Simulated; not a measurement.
Molecular dynamics of C$_{3}$H$_{12}$Si (part 1 of 3)

- system: C$_{3}$H$_{12}$Si
- method: UKS PBE0-D4/STO-3G

It belongs to a series of runs on one base structure; here: dynamics from the start. Figures and captions count atoms from 1; the log counts them from 0 in places.

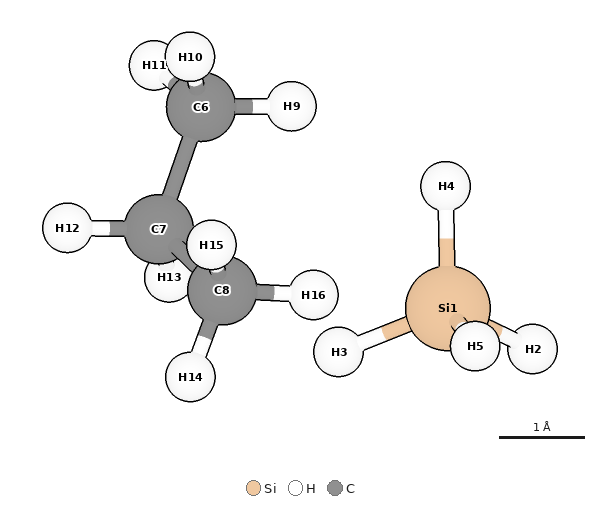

Figure 1. The input geometry (ball-and-stick view, seen at a tilt; atoms are numbered from 1 in the order of the input).

### Input file
```yaml
crystal:
  periodic: [false, false, false]
  atoms:
    - { symbol: Si, position_ang: [-0.096007, 0.00842, -2.764512] }
    - { symbol: H, position_ang: [-0.227508, 0.052003, -4.199599] }
    - { symbol: H, position_ang: [-1.222797, 0.67354, -2.15933] }
    - { symbol: H, position_ang: [1.122747, 0.671564, -2.373571] }
    - { symbol: H, position_ang: [-0.054632, -1.364843, -2.328118] }
    - { symbol: C, position_ang: [0.967871, 0.913667, 1.212349] }
    - { symbol: C, position_ang: [-0.465372, 0.352208, 1.326255] }
    - { symbol: C, position_ang: [-0.497682, -1.189175, 1.248961] }
    - { symbol: H, position_ang: [1.421504, 0.627668, 0.254432] }
    - { symbol: H, position_ang: [1.601258, 0.524693, 2.020282] }
    - { symbol: H, position_ang: [0.961597, 2.009388, 1.276334] }
    - { symbol: H, position_ang: [-0.910042, 0.678677, 2.279188] }
    - { symbol: H, position_ang: [-1.086221, 0.770771, 0.518834] }
    - { symbol: H, position_ang: [-1.526994, -1.560414, 1.334662] }
    - { symbol: H, position_ang: [0.09656, -1.629865, 2.060113] }
    - { symbol: H, position_ang: [-0.084383, -1.538403, 0.293721] }
magnetization:
  spin_polarized: true
basis:
  gaussian: { orbitals: STO-3G }
hamiltonian:
  xc: pbe0
  dispersion: d4
md:
  timestep: 0.25
  n_steps: 166
  ensemble: nvt_nose_hoover
  temperature: 700.0
  initial_velocities: maxwell_boltzmann
  seed: 53251
  nose_hoover: { tau: 20.0, chain_length: 5 }
  temperature_schedule:
    - { n_steps: 41, end_temperature: 700.0 }
    - { n_steps: 125, end_temperature: 2100.0 }
```

Launch command:
```bash
dft run input.yaml --threads 1 --pin off --max-ram 2048MiB --backend cpu --events-out ev --progress --plain --runs-dir out
```

### Output
```
Engine: dft, aarch64-unknown-linux-gnu
Functional definition: PBE0
  parameter a = 0.25
  parameter kappa = 0.804
  parameter beta = 0.06672455060314922
  exchange = (1 - a)*pbe_x(kappa = kappa, mu = beta*pi^2/3) + a*exact_x
  correlation = pbe_c(beta = beta)
511 factors; integrals over basis functions are off by at most 1.5e-5 eV
mean field evaluation 1: about -11047.0897 eV, gradient 8.2e0 eV
mean field evaluation 2: about -11047.4382 eV, gradient 4.3e0 eV
mean field evaluation 4: about -11047.5674 eV, gradient 2.6e-1 eV
mean field evaluation 8: about -11047.4932 eV, gradient 2.9e-3 eV
mean field -11047.49319061 eV, -405.9878864950 hartree, gradient 1.1e-5 eV, S^2 0.000000; 0 other end points of the search recorded, 0 dependent functions left out
the calculation of the forces begins
reference -11047.49321106 eV, -405.9878872465 hartree; 22, 22 occupied and 14, 14 virtual orbitals, 511 factors
md step     0: t =     0.00 fs  T =   700.0 K (target 700.0 K)  F+E_penalty+E_count = -11047.70222992 eV  E_kin = 1.266748 eV  conserved = -11046.43548193 eV  (21 SCF iters)
these checks for a lower state are left out or cut short: starts, cluster_reference, orbital_swaps, neighbouring_geometries, increment
511 factors; integrals over basis functions are off by at most 1.4e-5 eV
mean field evaluation 16: about -11047.4853 eV, gradient 5.1e-4 eV
mean field -11047.48528209 eV, -405.9875958622 hartree, gradient 2.7e-5 eV, S^2 0.000000; 0 other end points of the search recorded, 0 dependent functions left out
the calculation of the forces begins
reference -11047.48530255 eV, -405.9875966143 hartree; 22, 22 occupied and 14, 14 virtual orbitals, 511 factors
md step     1: t =     0.25 fs  T =   695.6 K (target 700.0 K)  F+E_penalty+E_count = -11047.69426071 eV  E_kin = 1.258807 eV  conserved = -11046.43545394 eV  (19 SCF iters)
[... from here on the SCF iterations and repeated set-up lines of each step are left out, up to the last step ...]
md step     2: t =     0.50 fs  T =   682.9 K (target 700.0 K)  F+E_penalty+E_count = -11047.67112286 eV  E_kin = 1.235752 eV  conserved = -11046.43537456 eV  (19 SCF iters)
md step     3: t =     0.75 fs  T =   662.5 K (target 700.0 K)  F+E_penalty+E_count = -11047.63407751 eV  E_kin = 1.198842 eV  conserved = -11046.43525205 eV  (19 SCF iters)
md step     4: t =     1.00 fs  T =   635.5 K (target 700.0 K)  F+E_penalty+E_count = -11047.58507570 eV  E_kin = 1.150028 eV  conserved = -11046.43509724 eV  (19 SCF iters)
md step     5: t =     1.25 fs  T =   603.3 K (target 700.0 K)  F+E_penalty+E_count = -11047.52658626 eV  E_kin = 1.091776 eV  conserved = -11046.43492271 eV  (19 SCF iters)
md step     6: t =     1.50 fs  T =   567.4 K (target 700.0 K)  F+E_penalty+E_count = -11047.46139538 eV  E_kin = 1.026873 eV  conserved = -11046.43474152 eV  (19 SCF iters)
md step     7: t =     1.75 fs  T =   529.5 K (target 700.0 K)  F+E_penalty+E_count = -11047.39239783 eV  E_kin = 0.958209 eV  conserved = -11046.43456604 eV  (19 SCF iters)
md step     8: t =     2.00 fs  T =   491.0 K (target 700.0 K)  F+E_penalty+E_count = -11047.32239822 eV  E_kin = 0.888585 eV  conserved = -11046.43440738 eV  (20 SCF iters)
md step     9: t =     2.25 fs  T =   453.4 K (target 700.0 K)  F+E_penalty+E_count = -11047.25393576 eV  E_kin = 0.820537 eV  conserved = -11046.43427381 eV  (20 SCF iters)
md step    10: t =     2.50 fs  T =   417.9 K (target 700.0 K)  F+E_penalty+E_count = -11047.18914756 eV  E_kin = 0.756197 eV  conserved = -11046.43417144 eV  (19 SCF iters)
md step    11: t =     2.75 fs  T =   385.3 K (target 700.0 K)  F+E_penalty+E_count = -11047.12967371 eV  E_kin = 0.697203 eV  conserved = -11046.43410300 eV  (20 SCF iters)
md step    12: t =     3.00 fs  T =   356.2 K (target 700.0 K)  F+E_penalty+E_count = -11047.07661046 eV  E_kin = 0.644648 eV  conserved = -11046.43406863 eV  (20 SCF iters)
md step    13: t =     3.25 fs  T =   331.1 K (target 700.0 K)  F+E_penalty+E_count = -11047.03050743 eV  E_kin = 0.599084 eV  conserved = -11046.43406611 eV  (19 SCF iters)
md step    14: t =     3.50 fs  T =   309.8 K (target 700.0 K)  F+E_penalty+E_count = -11046.99140423 eV  E_kin = 0.560552 eV  conserved = -11046.43409082 eV  (19 SCF iters)
md step    15: t =     3.75 fs  T =   292.1 K (target 700.0 K)  F+E_penalty+E_count = -11046.95890120 eV  E_kin = 0.528658 eV  conserved = -11046.43413710 eV  (20 SCF iters)
md step    16: t =     4.00 fs  T =   277.8 K (target 700.0 K)  F+E_penalty+E_count = -11046.93225390 eV  E_kin = 0.502667 eV  conserved = -11046.43419783 eV  (19 SCF iters)
md step    17: t =     4.25 fs  T =   266.1 K (target 700.0 K)  F+E_penalty+E_count = -11046.91048712 eV  E_kin = 0.481611 eV  conserved = -11046.43426535 eV  (19 SCF iters)
md step    18: t =     4.50 fs  T =   256.6 K (target 700.0 K)  F+E_penalty+E_count = -11046.89251993 eV  E_kin = 0.464420 eV  conserved = -11046.43433159 eV  (20 SCF iters)
md step    19: t =     4.75 fs  T =   248.7 K (target 700.0 K)  F+E_penalty+E_count = -11046.87729603 eV  E_kin = 0.450045 eV  conserved = -11046.43438839 eV  (20 SCF iters)
md step    20: t =     5.00 fs  T =   241.8 K (target 700.0 K)  F+E_penalty+E_count = -11046.86391318 eV  E_kin = 0.437595 eV  conserved = -11046.43442860 eV  (19 SCF iters)
md step    21: t =     5.25 fs  T =   235.6 K (target 700.0 K)  F+E_penalty+E_count = -11046.85174007 eV  E_kin = 0.426442 eV  conserved = -11046.43444597 eV  (22 SCF iters)
md step    22: t =     5.50 fs  T =   230.1 K (target 700.0 K)  F+E_penalty+E_count = -11046.84051224 eV  E_kin = 0.416326 eV  conserved = -11046.43443658 eV  (20 SCF iters)
md step    23: t =     5.75 fs  T =   225.1 K (target 700.0 K)  F+E_penalty+E_count = -11046.83039119 eV  E_kin = 0.407410 eV  conserved = -11046.43439959 eV  (20 SCF iters)
md step    24: t =     6.00 fs  T =   221.2 K (target 700.0 K)  F+E_penalty+E_count = -11046.82197397 eV  E_kin = 0.400288 eV  conserved = -11046.43433815 eV  (20 SCF iters)
md step    25: t =     6.25 fs  T =   218.8 K (target 700.0 K)  F+E_penalty+E_count = -11046.81624126 eV  E_kin = 0.395941 eV  conserved = -11046.43425915 eV  (20 SCF iters)
md step    26: t =     6.50 fs  T =   218.6 K (target 700.0 K)  F+E_penalty+E_count = -11046.81444237 eV  E_kin = 0.395615 eV  conserved = -11046.43417415 eV  (20 SCF iters)
md step    27: t =     6.75 fs  T =   221.4 K (target 700.0 K)  F+E_penalty+E_count = -11046.81791907 eV  E_kin = 0.400657 eV  conserved = -11046.43409648 eV  (20 SCF iters)
md step    28: t =     7.00 fs  T =   227.8 K (target 700.0 K)  F+E_penalty+E_count = -11046.82789300 eV  E_kin = 0.412297 eV  conserved = -11046.43404024 eV  (20 SCF iters)
md step    29: t =     7.25 fs  T =   238.4 K (target 700.0 K)  F+E_penalty+E_count = -11046.84524408 eV  E_kin = 0.431437 eV  conserved = -11046.43401776 eV  (21 SCF iters)
md step    30: t =     7.50 fs  T =   253.3 K (target 700.0 K)  F+E_penalty+E_count = -11046.87031816 eV  E_kin = 0.458453 eV  conserved = -11046.43403708 eV  (19 SCF iters)
md step    31: t =     7.75 fs  T =   272.5 K (target 700.0 K)  F+E_penalty+E_count = -11046.90280030 eV  E_kin = 0.493072 eV  conserved = -11046.43410037 eV  (19 SCF iters)
md step    32: t =     8.00 fs  T =   295.3 K (target 700.0 K)  F+E_penalty+E_count = -11046.94167917 eV  E_kin = 0.534329 eV  conserved = -11046.43420328 eV  (19 SCF iters)
md step    33: t =     8.25 fs  T =   320.9 K (target 700.0 K)  F+E_penalty+E_count = -11046.98531123 eV  E_kin = 0.580630 eV  conserved = -11046.43433581 eV  (20 SCF iters)
md step    34: t =     8.50 fs  T =   348.1 K (target 700.0 K)  F+E_penalty+E_count = -11047.03157416 eV  E_kin = 0.629899 eV  conserved = -11046.43448427 eV  (19 SCF iters)
md step    35: t =     8.75 fs  T =   375.6 K (target 700.0 K)  F+E_penalty+E_count = -11047.07808102 eV  E_kin = 0.679783 eV  conserved = -11046.43463267 eV  (19 SCF iters)
md step    36: t =     9.00 fs  T =   402.2 K (target 700.0 K)  F+E_penalty+E_count = -11047.12242301 eV  E_kin = 0.727894 eV  conserved = -11046.43476669 eV  (20 SCF iters)
md step    37: t =     9.25 fs  T =   426.6 K (target 700.0 K)  F+E_penalty+E_count = -11047.16239890 eV  E_kin = 0.772033 eV  conserved = -11046.43487446 eV  (19 SCF iters)
md step    38: t =     9.50 fs  T =   447.8 K (target 700.0 K)  F+E_penalty+E_count = -11047.19620550 eV  E_kin = 0.810379 eV  conserved = -11046.43494805 eV  (20 SCF iters)
md step    39: t =     9.75 fs  T =   465.1 K (target 700.0 K)  F+E_penalty+E_count = -11047.22256901 eV  E_kin = 0.841628 eV  conserved = -11046.43498376 eV  (19 SCF iters)
md step    40: t =    10.00 fs  T =   478.0 K (target 700.0 K)  F+E_penalty+E_count = -11047.24081060 eV  E_kin = 0.865057 eV  conserved = -11046.43498200 eV  (19 SCF iters)
md step    41: t =    10.25 fs  T =   486.6 K (target 700.0 K)  F+E_penalty+E_count = -11047.25084834 eV  E_kin = 0.880531 eV  conserved = -11046.43494617 eV  (20 SCF iters)
md step    42: t =    10.50 fs  T =   491.0 K (target 705.6 K)  F+E_penalty+E_count = -11047.25314637 eV  E_kin = 0.888461 eV  conserved = -11046.43488257 eV  (20 SCF iters)
md step    43: t =    10.75 fs  T =   491.7 K (target 716.8 K)  F+E_penalty+E_count = -11047.24862100 eV  E_kin = 0.889712 eV  conserved = -11046.43479903 eV  (20 SCF iters)
md step    44: t =    11.00 fs  T =   489.3 K (target 728.0 K)  F+E_penalty+E_count = -11047.23851905 eV  E_kin = 0.885483 eV  conserved = -11046.43470420 eV  (23 SCF iters)
md step    45: t =    11.25 fs  T =   484.7 K (target 739.2 K)  F+E_penalty+E_count = -11047.22428079 eV  E_kin = 0.877177 eV  conserved = -11046.43460695 eV  (20 SCF iters)
md step    46: t =    11.50 fs  T =   478.7 K (target 750.4 K)  F+E_penalty+E_count = -11047.20739940 eV  E_kin = 0.866259 eV  conserved = -11046.43451499 eV  (19 SCF iters)
md step    47: t =    11.75 fs  T =   472.0 K (target 761.6 K)  F+E_penalty+E_count = -11047.18929139 eV  E_kin = 0.854124 eV  conserved = -11046.43443553 eV  (19 SCF iters)
md step    48: t =    12.00 fs  T =   465.3 K (target 772.8 K)  F+E_penalty+E_count = -11047.17118416 eV  E_kin = 0.841992 eV  conserved = -11046.43437349 eV  (19 SCF iters)
md step    49: t =    12.25 fs  T =   459.1 K (target 784.0 K)  F+E_penalty+E_count = -11047.15403316 eV  E_kin = 0.830818 eV  conserved = -11046.43433172 eV  (20 SCF iters)
md step    50: t =    12.50 fs  T =   453.8 K (target 795.2 K)  F+E_penalty+E_count = -11047.13847205 eV  E_kin = 0.821243 eV  conserved = -11046.43431100 eV  (20 SCF iters)
md step    51: t =    12.75 fs  T =   449.6 K (target 806.4 K)  F+E_penalty+E_count = -11047.12479707 eV  E_kin = 0.813577 eV  conserved = -11046.43431012 eV  (20 SCF iters)
md step    52: t =    13.00 fs  T =   446.4 K (target 817.6 K)  F+E_penalty+E_count = -11047.11298377 eV  E_kin = 0.807809 eV  conserved = -11046.43432625 eV  (20 SCF iters)
md step    53: t =    13.25 fs  T =   444.1 K (target 828.8 K)  F+E_penalty+E_count = -11047.10273034 eV  E_kin = 0.803655 eV  conserved = -11046.43435541 eV  (20 SCF iters)
md step    54: t =    13.50 fs  T =   442.4 K (target 840.0 K)  F+E_penalty+E_count = -11047.09352118 eV  E_kin = 0.800612 eV  conserved = -11046.43439300 eV  (20 SCF iters)
md step    55: t =    13.75 fs  T =   441.0 K (target 851.2 K)  F+E_penalty+E_count = -11047.08470299 eV  E_kin = 0.798035 eV  conserved = -11046.43443353 eV  (20 SCF iters)
md step    56: t =    14.00 fs  T =   439.4 K (target 862.4 K)  F+E_penalty+E_count = -11047.07557073 eV  E_kin = 0.795225 eV  conserved = -11046.43447174 eV  (20 SCF iters)
md step    57: t =    14.25 fs  T =   437.4 K (target 873.6 K)  F+E_penalty+E_count = -11047.06545645 eV  E_kin = 0.791512 eV  conserved = -11046.43450191 eV  (20 SCF iters)
md step    58: t =    14.50 fs  T =   434.5 K (target 884.8 K)  F+E_penalty+E_count = -11047.05382140 eV  E_kin = 0.786349 eV  conserved = -11046.43451883 eV  (19 SCF iters)
md step    59: t =    14.75 fs  T =   430.7 K (target 896.0 K)  F+E_penalty+E_count = -11047.04034491 eV  E_kin = 0.779406 eV  conserved = -11046.43451732 eV  (20 SCF iters)
md step    60: t =    15.00 fs  T =   425.9 K (target 907.2 K)  F+E_penalty+E_count = -11047.02500710 eV  E_kin = 0.770647 eV  conserved = -11046.43449311 eV  (20 SCF iters)
md step    61: t =    15.25 fs  T =   420.2 K (target 918.4 K)  F+E_penalty+E_count = -11047.00815498 eV  E_kin = 0.760404 eV  conserved = -11046.43444381 eV  (20 SCF iters)
md step    62: t =    15.50 fs  T =   414.1 K (target 929.6 K)  F+E_penalty+E_count = -11046.99053956 eV  E_kin = 0.749414 eV  conserved = -11046.43436937 eV  (20 SCF iters)
md step    63: t =    15.75 fs  T =   408.3 K (target 940.8 K)  F+E_penalty+E_count = -11046.97331154 eV  E_kin = 0.738817 eV  conserved = -11046.43427388 eV  (20 SCF iters)
md step    64: t =    16.00 fs  T =   403.5 K (target 952.0 K)  F+E_penalty+E_count = -11046.95795934 eV  E_kin = 0.730099 eV  conserved = -11046.43416477 eV  (20 SCF iters)
md step    65: t =    16.25 fs  T =   400.6 K (target 963.2 K)  F+E_penalty+E_count = -11046.94618663 eV  E_kin = 0.724972 eV  conserved = -11046.43405356 eV  (20 SCF iters)
md step    66: t =    16.50 fs  T =   400.7 K (target 974.4 K)  F+E_penalty+E_count = -11046.93972840 eV  E_kin = 0.725192 eV  conserved = -11046.43395422 eV  (19 SCF iters)
md step    67: t =    16.75 fs  T =   404.7 K (target 985.6 K)  F+E_penalty+E_count = -11046.94012533 eV  E_kin = 0.732333 eV  conserved = -11046.43388259 eV  (20 SCF iters)
md step    68: t =    17.00 fs  T =   413.1 K (target 996.8 K)  F+E_penalty+E_count = -11046.94848057 eV  E_kin = 0.747550 eV  conserved = -11046.43385211 eV  (23 SCF iters)
md step    69: t =    17.25 fs  T =   426.2 K (target 1008.0 K)  F+E_penalty+E_count = -11046.96524392 eV  E_kin = 0.771353 eV  conserved = -11046.43387219 eV  (20 SCF iters)
md step    70: t =    17.50 fs  T =   444.0 K (target 1019.2 K)  F+E_penalty+E_count = -11046.99006050 eV  E_kin = 0.803458 eV  conserved = -11046.43394612 eV  (20 SCF iters)
md step    71: t =    17.75 fs  T =   465.7 K (target 1030.4 K)  F+E_penalty+E_count = -11047.02171710 eV  E_kin = 0.842720 eV  conserved = -11046.43406903 eV  (20 SCF iters)
md step    72: t =    18.00 fs  T =   490.3 K (target 1041.6 K)  F+E_penalty+E_count = -11047.05820641 eV  E_kin = 0.887192 eV  conserved = -11046.43422969 eV  (20 SCF iters)
md step    73: t =    18.25 fs  T =   516.3 K (target 1052.8 K)  F+E_penalty+E_count = -11047.09689990 eV  E_kin = 0.934287 eV  conserved = -11046.43441120 eV  (20 SCF iters)
```

The PBE0-D4/STO-3G dynamics run behind this (16 atoms in its input) took 10 min (wall time) on one thread of Arm Neoverse V1, with a peak memory of 0.14 GiB. The host was shared with other jobs. The program was a development build.
